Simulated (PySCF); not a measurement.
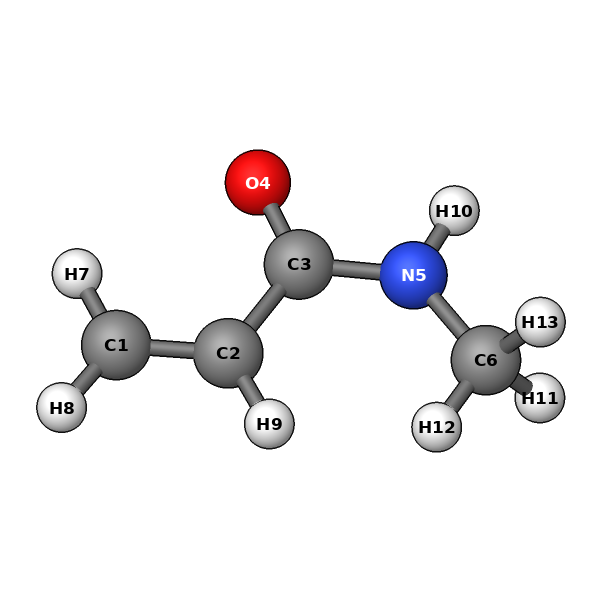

Geometry: an end point of a reaction path computed with GFN2-xTB. Level of theory: GIAO PBE0/pcSseg-1 NMR shielding, non-relativistic, gas phase (PySCF 2.14.0). Principal shieldings σ11 ≤ σ22 ≤ σ33, span Ω = σ33 − σ11, skew κ = 3(σiso − σ22)/Ω.

Give the shielding tensors of the N atoms.

| atom | σ11 | σ22 | σ33 | σiso | Ω | κ |
| --- | --- | --- | --- | --- | --- | --- |
| N5 | 58.3 | 148.7 | 235.2 | 147.4 | 176.9 | −0.02 |

Shieldings and span in ppm.

The PBE0/pcSseg-1 NMR shielding run behind this (13 atoms in its input) took 30 s of wall time on one thread (processor not recorded).
